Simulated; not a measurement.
**linear V chain: period, moment and channels by functional**

Aim: how far do the period, the moment and the conductance of the linear V chain depend on the functional, the datasets and spin-orbit coupling, and at what cost?

Program: an electronic-structure code. Level of theory: DFT PBE, plane waves, PAW; relaxation of a chain's period, in the first sound run; inputs show where later runs differ. Results are calculated unless marked as measured.

## (1) Set-up

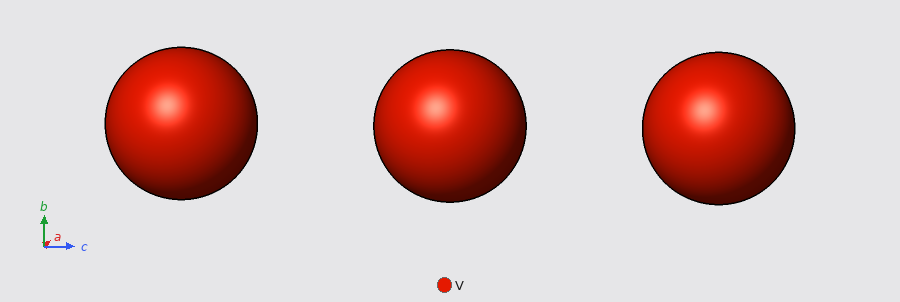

The cell as given, from the side, with the c axis across the page (vanadium red). 1×1×2 cells are drawn. Some periodic images of atoms are drawn too.

The cell holds 1 atom: 1 V. Its edges and angles: a = 7.500 Å, b = 7.500 Å, c = 2.846 Å, α = 90.0°, β = 90.0°, γ = 90.0°. Vacuum lies along a and b. The structure's axis is c.

## (2) Relaxing the period, level PBE, cutoff 420 eV

Band widths follow the bond lengths, so the chain is relaxed first. The atoms and the third cell vector are free; the box across stays fixed as vacuum. Moments are seeded so that a magnetic state can form if it lies lower. A Fermi-Dirac smearing is set since the result may be a metal. The pressure printed is a third of the stress's trace over the whole box, vacuum included; only the stress along the axis is relaxed.

input.yaml reads:

```yaml
crystal:
  lattice:
    - [7.5, 0.0, 0.0]
    - [0.0, 7.5, 0.0]
    - [0.0, 0.0, 2.8458]
  atoms:
    - { symbol: V, position: [0.5, 0.5, 0.0], spin: 3.0 }
magnetization:
  spin_polarized: true
kpoints:
  mp_grid: { grid: [1, 1, 29] }
scf:
  occupations: { method: fermi_dirac, width: 0.05 }
hamiltonian:
  xc: pbe
relax:
  cell: { fix: [a, b, alpha, beta, gamma] }
  max_steps: 60
```

Run with:

```
$ dft run input.yaml --threads 4 --pin off --max-ram 8192MiB --backend cpu --events-out ev --progress --plain --runs-dir out
```

Numbers of over 12 decimals in the logs are rounded to 6 here.

What it wrote:

```text
Engine: dft, aarch64-unknown-linux-gnu
Pseudopotentials: kind: paw
Pseudopotential: V, paw, valence charge 13, recommended cutoff 420 eV (normal), V.paw
Functional definition: PBE
  parameter kappa = 0.804
  parameter beta = 0.066725
  exchange = pbe_x(kappa = kappa, mu = beta*pi^2/3)
  correlation = pbe_c(beta = beta)
Crystal: 1 atoms, lattice volume = 160.076 Å³
Basis set: ecut = 420 eV, 3145 PW (Γ), exchange–correlation on 108×108×40 points (8 copies of the dense FFT grid, shifted against one another)
Bands: 12, of which v1, the nominal top of the filled ones, is band 7 counted from 1 (6 counted from 0)
Symmetry: 16 space group operations
Space group: P4/mmm (ITA 123), of the structure as read, at distance tolerance 5.4e-5 Å
Magnetic group: BNS 123.339 (UNI 999), of the structure as read, at distance tolerance 5.4e-5 Å
k-points: 15 of 29
Non-local potential: V, projectors of the file, l = 0: 3, l = 1: 2, l = 2: 3, l = 3: 1
PAW form: soft (Blöchl's): semilocal exchange-correlation on the pseudo side does not see the compensation charge
PAW one-centre angular grid: V, 590 points (default); XC on 64 Gauss nodes
Initial density: superposition of atomic densities (neutral atoms: chi_scale 0, normalization atom)
Starting moments: Σ|m| = 3 μB on 1 of 1 site
Initial wavefunctions: pseudopotential atomic-orbital guess
Functional: x = pbe(κ = 0.804, μ = 0.219515), c = pbe(β = 0.066725)
SCF iter   1: F=—  HF=-2907.732286 eV  |F-HF|=—  |Δ(HF+E_count)|=         —  Δρ=2.09e-2 (↑2.09e-2 ↓6.50e-3)  dr2=1.34e0  dr2_m=1.62e-1  M=3.734 μB ∫|m|=3.734 μB  β_m=0.30  ethr=3.10e-3  ⟨swp⟩=5.4  Hψ=1961  notcnv=0
Mixer restart at iter 1: flushing history
preconditioner: auto → LDOS  [metal: Δε(μ)=0.011 eV  Ē_g=2.988 eV  σ=0.050 eV  W_gap=0.05  n_scr=12 (ndim 8)  ℏωp=6.6 eV  f_vac=0.593  D(μ)=6.11/eV (n_scr^D=46)]
spin=Collinear: LDOS preconditioning applied to the charge; magnetization (m = ρ↑ − ρ↓) channel mixes plain (no charge-response kernel on spin).
SCF iter   2: F=—  HF=-2907.924478 eV  |F-HF|=—  |Δ(HF+E_count)|=   1.92e-1  Δρ=1.30e-2 (↑1.30e-2 ↓4.54e-3)  dr2=6.26e-1  dr2_m=6.18e-2  M=3.796 μB ∫|m|=3.796 μB  β_m=0.57  ethr=3.10e-3  ⟨swp⟩=2.1  Hψ=783  notcnv=0  defer=19
SCF iter   3: F=—  HF=-2908.293969 eV  |F-HF|=—  |Δ(HF+E_count)|=   3.69e-1  Δρ=2.94e-3 (↑2.94e-3 ↓1.75e-3)  dr2=2.31e-2  dr2_m=3.87e-3  M=3.943 μB ∫|m|=3.943 μB  β_m=0.78  ethr=3.10e-3  ⟨swp⟩=2.5  Hψ=605  notcnv=0  defer=18
SCF iter   4: F=—  HF=-2908.351843 eV  |F-HF|=—  |Δ(HF+E_count)|=         —  Δρ=7.65e-4 (↑7.65e-4 ↓3.33e-4)  dr2=7.61e-4  dr2_m=2.97e-4  M=3.999 μB ∫|m|=3.999 μB  β_m=0.78  ethr=1.78e-4  ⟨swp⟩=2.9  Hψ=751  notcnv=0  defer=18
Mixer restart at iter 4: flushing history
SCF iter   5: F=—  HF=-2908.353468 eV  |F-HF|=—  |Δ(HF+E_count)|=   1.62e-3  Δρ=4.58e-4 (↑4.58e-4 ↓1.89e-4)  dr2=4.05e-4  dr2_m=9.14e-5  M=4.010 μB ∫|m|=4.010 μB  β_m=0.89  ethr=5.86e-6  ⟨swp⟩=2.3  Hψ=647  notcnv=0  defer=22
SCF iter   6: F=—  HF=-2908.354015 eV  |F-HF|=—  |Δ(HF+E_count)|=   5.47e-4  Δρ=3.01e-4 (↑3.01e-4 ↓1.04e-4)  dr2=6.86e-5  dr2_m=4.58e-5  M=4.011 μB ∫|m|=4.011 μB  β_m=0.95  ethr=3.11e-6  ⟨swp⟩=2.4  Hψ=516  notcnv=0  defer=22
SCF iter   7: F=—  HF=-2908.354209 eV  |F-HF|=—  |Δ(HF+E_count)|=   1.93e-4  Δρ=2.98e-4 (↑2.98e-4 ↓2.08e-5)  dr2=2.86e-5  dr2_m=3.43e-5  M=4.016 μB ∫|m|=4.016 μB  β_m=0.97  ethr=5.28e-7  ⟨swp⟩=2.5  Hψ=576  notcnv=0  defer=22
SCF iter   8: F=—  HF=-2908.354286 eV  |F-HF|=—  |Δ(HF+E_count)|=   7.69e-5  Δρ=3.58e-4 (↑3.58e-4 ↓1.01e-5)  dr2=4.09e-5  dr2_m=4.91e-5  M=4.016 μB ∫|m|=4.016 μB  β_m=0.52  ethr=2.20e-7  ⟨swp⟩=2.4  Hψ=511  notcnv=0  defer=22
SCF iter   9: F=-2908.354532 eV  HF=-2908.354449 eV  |F-HF|=8.32e-5  |Δ(HF+E_count)|=   1.63e-4  Δρ=4.50e-4 (↑4.50e-4 ↓1.17e-5)  dr2=6.45e-5  dr2_m=7.75e-5  M=4.016 μB ∫|m|=4.016 μB  β_m=0.34  ethr=2.20e-7  ⟨swp⟩=2.0  Hψ=535  notcnv=0  defer=22
SCF iter  10: F=-2908.354763 eV  HF=-2908.354649 eV  |F-HF|=1.14e-4  |Δ(HF+E_count)|=   2.00e-4  Δρ=5.32e-4 (↑5.32e-4 ↓1.38e-5)  dr2=9.04e-5  dr2_m=1.09e-4  M=4.015 μB ∫|m|=4.015 μB  β_m=0.46  ethr=2.20e-7  ⟨swp⟩=2.0  Hψ=528  notcnv=0  defer=22
SCF iter  11: F=-2908.355256 eV  HF=-2908.355098 eV  |F-HF|=1.58e-4  |Δ(HF+E_count)|=   4.49e-4  Δρ=6.04e-4 (↑6.04e-4 ↓1.87e-5)  dr2=1.18e-4  dr2_m=1.41e-4  M=4.015 μB ∫|m|=4.015 μB  β_m=0.53  ethr=2.20e-7  ⟨swp⟩=2.0  Hψ=566  notcnv=0  defer=22
SCF iter  12: F=-2908.356110 eV  HF=-2908.355995 eV  |F-HF|=1.15e-4  |Δ(HF+E_count)|=   8.97e-4  Δρ=4.99e-4 (↑4.99e-4 ↓3.15e-5)  dr2=9.90e-5  dr2_m=9.97e-5  M=4.012 μB ∫|m|=4.013 μB  β_m=0.92  ethr=2.20e-7  ⟨swp⟩=2.2  Hψ=586  notcnv=0  defer=22
SCF iter  13: F=-2908.356007 eV  HF=-2908.355388 eV  |F-HF|=6.20e-4  |Δ(HF+E_count)|=   6.08e-4  Δρ=1.23e-3 (↑1.23e-3 ↓6.79e-5)  dr2=7.52e-4  dr2_m=5.31e-4  M=4.006 μB ∫|m|=4.006 μB  β_m=0.76  ethr=2.20e-7  ⟨swp⟩=3.2  Hψ=781  notcnv=0  defer=24  recentre
SCF iter  14: F=-2908.356303 eV  HF=-2908.356160 eV  |F-HF|=1.43e-4  |Δ(HF+E_count)|=   7.72e-4  Δρ=5.85e-4 (↑5.85e-4 ↓5.36e-5)  dr2=2.59e-4  dr2_m=1.18e-4  M=4.008 μB ∫|m|=4.008 μB  β_m=0.68  ethr=2.20e-7  ⟨swp⟩=2.0  Hψ=655  notcnv=0  defer=24
SCF iter  15: F=-2908.356352 eV  HF=-2908.356263 eV  |F-HF|=8.84e-5  |Δ(HF+E_count)|=   1.03e-4  Δρ=4.35e-4 (↑4.35e-4 ↓4.75e-5)  dr2=1.53e-4  dr2_m=6.58e-5  M=4.009 μB ∫|m|=4.009 μB  β_m=0.24  ethr=2.20e-7  ⟨swp⟩=2.5  Hψ=523  notcnv=0  defer=24
SCF iter  16: F=-2908.356136 eV  HF=-2908.356023 eV  |F-HF|=1.13e-4  |Δ(HF+E_count)|=   2.40e-4  Δρ=5.07e-4 (↑5.07e-4 ↓2.11e-5)  dr2=9.20e-5  dr2_m=9.77e-5  M=4.011 μB ∫|m|=4.011 μB  β_m=0.62  ethr=2.20e-7  ⟨swp⟩=2.4  Hψ=645  notcnv=0  defer=22  recentre
SCF iter  17: F=-2908.356412 eV  HF=-2908.356410 eV  |F-HF|=1.85e-6  |Δ(HF+E_count)|=   3.87e-4  Δρ=4.36e-5 (↑4.36e-5 ↓1.11e-5)  dr2=1.05e-6  dr2_m=9.23e-7  M=4.009 μB ∫|m|=4.009 μB  β_m=0.81  ethr=2.20e-7  ⟨swp⟩=2.0  Hψ=571  notcnv=0  defer=22
SCF iter  18: F=-2908.356410 eV  HF=-2908.356407 eV  |F-HF|=2.30e-6  |Δ(HF+E_count)|=   2.68e-6  Δρ=7.49e-5 (↑7.49e-5 ↓3.22e-6)  dr2=1.84e-6  dr2_m=2.05e-6  M=4.008 μB ∫|m|=4.008 μB  β_m=0.81  ethr=8.05e-9  ⟨swp⟩=2.3  Hψ=600  notcnv=0  defer=22
SCF iter  19: F=-2908.356412 eV  HF=-2908.356412 eV  |F-HF|=3.16e-7  |Δ(HF+E_count)|=   4.78e-6  Δρ=2.76e-5 (↑2.76e-5 ↓9.19e-7)  dr2=2.72e-7  dr2_m=2.79e-7  M=4.009 μB ∫|m|=4.009 μB  β_m=0.87  ethr=8.05e-9  ⟨swp⟩=2.0  Hψ=567  notcnv=0  defer=22
[...]
SCF iter   2: F=—  HF=-2908.426076 eV  |F-HF|=—  |Δ(HF+E_count)|=   8.59e-4  Δρ=1.25e-3 (↑1.25e-3 ↓8.61e-4)  dr2=3.36e-3  dr2_m=1.10e-3  M=3.999 μB ∫|m|=3.999 μB  β_m=0.65  ethr=4.92e-5  ⟨swp⟩=1.5  Hψ=429  notcnv=0
SCF iter   3: F=—  HF=-2908.427848 eV  |F-HF|=—  |Δ(HF+E_count)|=   1.77e-3  Δρ=4.59e-4 (↑4.59e-4 ↓2.30e-4)  dr2=1.27e-4  dr2_m=1.13e-4  M=4.036 μB ∫|m|=4.036 μB  β_m=0.81  ethr=2.59e-5  ⟨swp⟩=2.0  Hψ=561  notcnv=0
SCF iter   4: F=—  HF=-2908.428230 eV  |F-HF|=—  |Δ(HF+E_count)|=   3.82e-4  Δρ=2.45e-4 (↑2.45e-4 ↓9.75e-5)  dr2=2.68e-5  dr2_m=2.98e-5  M=4.043 μB ∫|m|=4.043 μB  β_m=0.90  ethr=9.80e-7  ⟨swp⟩=2.7  Hψ=599  notcnv=0
SCF iter   5: F=—  HF=-2908.428415 eV  |F-HF|=—  |Δ(HF+E_count)|=   1.85e-4  Δρ=1.58e-4 (↑1.58e-4 ↓2.99e-5)  dr2=1.05e-5  dr2_m=8.50e-6  M=4.055 μB ∫|m|=4.055 μB  β_m=0.95  ethr=2.06e-7  ⟨swp⟩=2.3  Hψ=672  notcnv=0
SCF iter   6: F=—  HF=-2908.428449 eV  |F-HF|=—  |Δ(HF+E_count)|=   3.41e-5  Δρ=1.12e-4 (↑1.12e-4 ↓2.27e-5)  dr2=6.31e-6  dr2_m=4.86e-6  M=4.056 μB ∫|m|=4.056 μB  β_m=0.86  ethr=8.11e-8  ⟨swp⟩=2.0  Hψ=569  notcnv=0
SCF iter   7: F=—  HF=-2908.428478 eV  |F-HF|=—  |Δ(HF+E_count)|=   2.94e-5  Δρ=5.02e-5 (↑5.02e-5 ↓2.62e-5)  dr2=2.62e-6  dr2_m=1.33e-6  M=4.057 μB ∫|m|=4.057 μB  β_m=0.99  ethr=4.86e-8  ⟨swp⟩=2.0  Hψ=566  notcnv=0
SCF iter   8: F=—  HF=-2908.428488 eV  |F-HF|=—  |Δ(HF+E_count)|=   9.60e-6  Δρ=1.51e-5 (↑1.51e-5 ↓7.77e-6)  dr2=8.79e-8  dr2_m=1.19e-7  M=4.056 μB ∫|m|=4.056 μB  β_m=0.99  ethr=2.01e-8  ⟨swp⟩=2.0  Hψ=570  notcnv=0
SCF iter   9: F=—  HF=-2908.428489 eV  |F-HF|=—  |Δ(HF+E_count)|=   7.87e-7  Δρ=3.71e-6 (↑2.76e-6 ↓3.71e-6)  dr2=2.36e-8  dr2_m=9.99e-9  M=4.056 μB ∫|m|=4.056 μB  β_m=1.00  ethr=6.76e-10  ⟨swp⟩=2.5  Hψ=618  notcnv=0
SCF iter  10: F=-2908.428489 eV  HF=-2908.428489 eV  |F-HF|=1.34e-9  |Δ(HF+E_count)|=   5.21e-8  Δρ=1.66e-6 (↑1.66e-6 ↓5.35e-7)  dr2=2.60e-9  dr2_m=1.13e-9  M=4.056 μB ∫|m|=4.056 μB  ethr=1.82e-10  ⟨swp⟩=1.6  Hψ=1165  notcnv=0
SCF 3 converged in 10 iterations: F = -2908.428489 eV  dr2 = 2.60e-9
relax step   3: F+E_penalty+E_count = -2908.42848868 eV  Δ(F+E_penalty+E_count) = -3.172e-2 eV  max|allowed force component| = 0.000e0 eV/Å  Δτ_max = 0.0000 Å  P = -0.149 GPa  Ω = 147.764 Å³  energy of the carried Pulay correction = +4.227e-4 eV  fix = [a, b, alpha, beta, gamma]  reactions: a -0.214, b -0.214 GPa  (10 SCF iters, dr2 threshold 1.00e-7 eV, accepted)
Basis set: ecut = 420 eV, 2913 PW (Γ), exchange–correlation on 108×108×36 points (8 copies of the dense FFT grid, shifted against one another)
Initial wavefunctions: pseudopotential atomic-orbital guess (no wavefunctions were taken with the density)
iter 1 solved again at ethr=1.76e-7 eV; its pass at ethr=3.10e-3 eV (dr2=2.29e-5 eV) is discarded
SCF iter   1: F=—  HF=-2908.427985 eV  |F-HF|=—  |Δ(HF+E_count)|=         —  Δρ=3.97e-5 (↑3.78e-5 ↓3.97e-5)  dr2=1.71e-6  dr2_m=3.96e-7  M=4.055 μB ∫|m|=4.055 μB  β_m=0.65  ethr=1.76e-7  ⟨swp⟩=3.0  Hψ=2983  notcnv=0
preconditioner: auto → LDOS  [metal: Δε(μ)=0.016 eV  Ē_g=3.661 eV  σ=0.050 eV  W_gap=0.08  n_scr=8 (ndim 8)  ℏωp=6.8 eV  f_vac=0.633  D(μ)=3.90/eV (n_scr^D=20)]
spin=Collinear: LDOS preconditioning applied to the charge; magnetization (m = ρ↑ − ρ↓) channel mixes plain (no charge-response kernel on spin).
SCF iter   2: F=—  HF=-2908.427987 eV  |F-HF|=—  |Δ(HF+E_count)|=   1.68e-6  Δρ=1.90e-5 (↑1.90e-5 ↓1.39e-5)  dr2=9.29e-7  dr2_m=5.80e-8  M=4.055 μB ∫|m|=4.055 μB  β_m=0.59  ethr=1.31e-8  ⟨swp⟩=2.3  Hψ=545  notcnv=0
SCF iter   3: F=—  HF=-2908.427987 eV  |F-HF|=—  |Δ(HF+E_count)|=   6.06e-9  Δρ=6.37e-6 (↑5.12e-6 ↓6.37e-6)  dr2=4.54e-8  dr2_m=3.30e-8  M=4.055 μB ∫|m|=4.055 μB  β_m=0.60  ethr=7.15e-9  ⟨swp⟩=1.6  Hψ=418  notcnv=0
SCF iter   4: F=—  HF=-2908.427987 eV  |F-HF|=—  |Δ(HF+E_count)|=   5.75e-8  Δρ=3.31e-6 (↑1.82e-6 ↓3.31e-6)  dr2=1.91e-8  dr2_m=5.54e-9  M=4.055 μB ∫|m|=4.055 μB  β_m=0.79  ethr=3.49e-10  ⟨swp⟩=2.1  Hψ=467  notcnv=0
SCF iter   5: F=—  HF=-2908.427987 eV  |F-HF|=—  |Δ(HF+E_count)|=   2.10e-8  Δρ=3.59e-7 (↑3.59e-7 ↓2.79e-7)  dr2=1.39e-10  dr2_m=9.64e-11  M=4.055 μB ∫|m|=4.055 μB  β_m=0.89  ethr=1.47e-10  ⟨swp⟩=1.8  Hψ=441  notcnv=0
SCF iter   6: F=—  HF=-2908.427987 eV  |F-HF|=—  |Δ(HF+E_count)|=   1.32e-9  Δρ=1.87e-7 (↑1.87e-7 ↓1.81e-7)  dr2=1.75e-11  dr2_m=3.95e-11  M=4.055 μB ∫|m|=4.055 μB  β_m=0.95  ethr=1.07e-12  ⟨swp⟩=2.2  Hψ=564  notcnv=0
SCF iter   7: F=—  HF=-2908.427987 eV  |F-HF|=—  |Δ(HF+E_count)|=  3.86e-10  Δρ=6.06e-8 (↑6.06e-8 ↓5.49e-8)  dr2=9.62e-12  dr2_m=2.39e-12  M=4.055 μB ∫|m|=4.055 μB  β_m=0.87  ethr=1.00e-12  ⟨swp⟩=2.4  Hψ=516  notcnv=0
SCF iter   8: F=-2908.427987 eV  HF=-2908.427987 eV  |F-HF|=9.09e-13  |Δ(HF+E_count)|=  1.00e-11  Δρ=3.94e-8 (↑3.94e-8 ↓9.14e-9)  dr2=1.31e-12  dr2_m=5.90e-13  M=4.055 μB ∫|m|=4.055 μB  ethr=1.00e-12  ⟨swp⟩=3.5  Hψ=1308  notcnv=0
SCF 4 converged in 8 iterations: F = -2908.427987 eV  dr2 = 1.31e-12
relax step   4: F+E_penalty+E_count = -2908.42798711 eV  Δ(F+E_penalty+E_count) = +5.016e-4 eV  max|allowed force component| = 0.000e0 eV/Å  Δτ_max = 0.0000 Å  P = -0.147 GPa  Ω = 147.764 Å³  fix = [a, b, alpha, beta, gamma]  reactions: a -0.213, b -0.213 GPa  stress off target by 1.70e-2 GPa on what of the cell is left free  SCF on the basis re-selected at this cell (its energy is not comparable with the rows above)  (8 SCF iters)
basis re-selected at this cell: Δ(F+E_penalty+E_count) = +5.016e-4 eV, ΔP = +0.001 GPa vs the last step (what re-selecting the basis moved, of the pressure what is left beyond the Pulay correction that the steps carried, after the strain that the cell walked since its last selection, with what the two solves' SCF thresholds leave and, on support functions, any second-order correction that the steps lacked; it is no measure of the basis error at this ecutwfc). The dense FFT grid was sized anew with the basis: this SCF ran on 54×54×18 points, the steps before it on 54×54×20, so part of this shift can come from that change (see relax.cell in the input reference). [rest of the remark cut]
SCF converged after 8 iterations
Magnetization: 4.0555 μB (8.5277 up, 4.4723 down)
Absolute magnetization: 4.0555 μB (∫|ρ↑−ρ↓|, with the PAW one-centre terms)
Spin contamination: 0.0014 ħ² per cell (⟨S²⟩ above its minimum at these occupations)
Per-site moments (μB) at R_I (Å): [(2.959640, 1.083600)]
Free energy (F): -2908.427987 eV
Harris-Foulkes:  -2908.427987 eV  (|F-HF|=9.09e-13)
Internal energy: -2908.397512 eV  (E = F + TS)
E sigma→0 (E₀):  -2908.412750 eV
Entropy (-TS):   -0.030475 eV (-30.475 meV/atom)
Fermi energy:    -1.616702 eV
--- Per-component energies (eV) ---
  E_band       = -376.087953
  E_kinetic    = 331.556035
  E_local      = -2914.551316  (includes V_loc(G=0)·N_el)
  E_nonlocal   = -35.700664
  E_hartree    = 1303.696142
  E_xc         = -125.423930
  E_vxc        = -158.558262  (∫ρ·V_xc dr)
  E_paw        = -1118.383276  (= ΣΔE_a)
  E_vpaw       = -206.226239  (= ΣTr[D̂ρ^β])
  E_aug_tail   = 0.000271  (compensation charges beyond the density's cutoff)
  E_ewald      = -349.590775
  E_smearing   = -0.030475  (= −TS)
  E_closure    = 0.000000  (closes the sum)
  Σ components = -2908.427987   (vs F -2908.427987, Δ=0.00e0)
--- Forces (eV/Å), atoms counted from 1 ---
  atom   1  V      0.00000000     0.00000000     0.00000000
  max |Σ_I F_I| component: 2.02e-28 eV/Å
--- Stress (GPa, compression-positive) ---
       -0.212637       0.000000       0.000000
        0.000000      -0.212637       0.000000
        0.000000       0.000000      -0.017020
  P = ⅓ Tr σ = -0.1474 GPa (-1.474 kbar)
--- Relaxed structure (3 steps of the walk, 3 accepted, 1 SCFs on fresh bases) ---
  F+E_penalty+E_count = -2908.42798711 eV   max|allowed force component| = 0.000e0 eV/Å   (the final SCF, on the basis selected at the relaxed cell)
  cell:  # Å, volume = 147.7636 Å³
    - [7.5, 0.0, 0.0]
    - [0.0, 7.5, 0.0]
    - [0.0, 0.0, 2.626909]
  atoms:
    - { symbol: V, position: [0.5, 0.5, 0.0] }
```

It took 6.4 s on 4 threads of Arm Neoverse V1, shared host; peak memory 0.42 GiB.

Step by step:

| step | energy less that of the first step (eV) | largest force component (eV/Å) | pressure (GPa) | volume (Å³) |
| --- | --- | --- | --- | --- |
| 1 | 0.0000 | 0.0000 | -0.70 | 160.08 |
| 2 | -0.0404 | 0.0000 | -0.54 | 155.57 |
| 3 | -0.0721 | 0.0000 | -0.15 | 147.76 |
| 4* | -0.0716 | 0.0000 | -0.15 | 147.76 |

Relaxation steps marked * repeat the geometry before them on a plane-wave basis chosen anew for their cell, so energy and pressure can jump there.

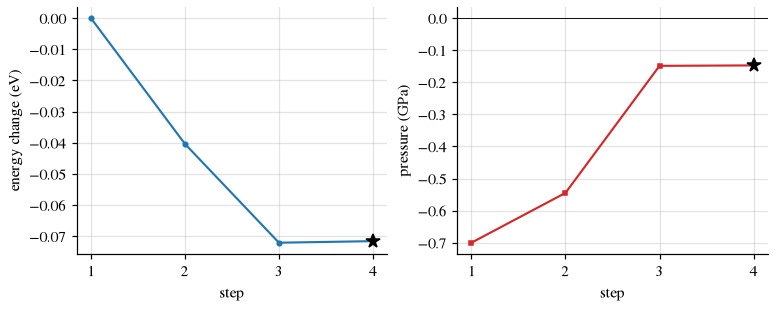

Energy and pressure along the relaxation. Stars mark steps on a basis chosen anew.

| cell as run | before | after | change |
| --- | --- | --- | --- |
| c (Å) | 2.846 | 2.627 | -7.7 % |

The relaxed structure:

```xyz
1
Lattice="7.5000 0.0000 0.0000 0.0000 7.5000 0.0000 0.0000 0.0000 2.6269" Properties=species:S:1:pos:R:3
V     3.7500    3.7500    0.0000
```

Numbers from this step:

```
energy at zero smearing    : -2908.4127 eV
total moment               : 4.055 μB
absolute moment            : 4.055 μB
cell length along the wire : 2.627 Å
```

Site moment by atom:

```
atom  site moment (μB)
  V1              2.96
```

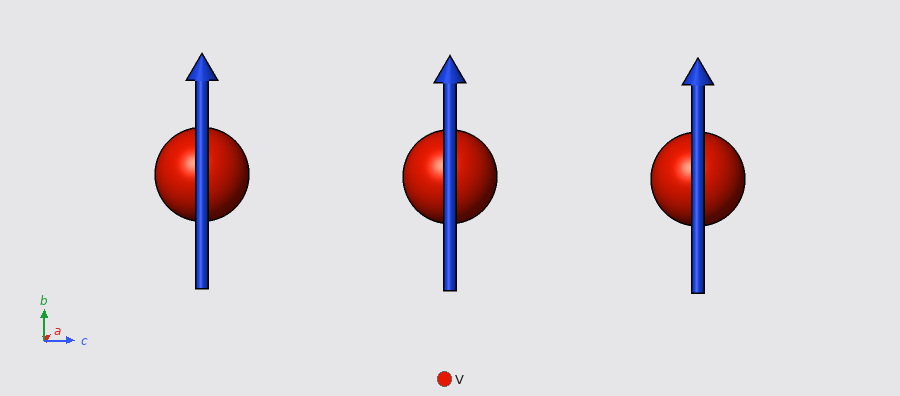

Site moment as arrows, the longest 2.96 μB. Up and down stand for the sign. Arrows give size and sign along the axis of quantisation, drawn up and down the page. 1×1×2 cells are drawn. Some periodic images of atoms are drawn too.

The cell's length comes to 2.627 Å with an absolute moment of 4.06 μB a cell.

(Continued in part 2 of 4.)

[Logs are printed without paths, hosts, clocks, repeated set-up lines and the standing remarks that a program may print on its own settings, such as how far it seeks lower states.]

[Hosts, paths, dates, database ids (printed as entryN), source tags and the programs' standing remarks are cut or masked in the printed files.]
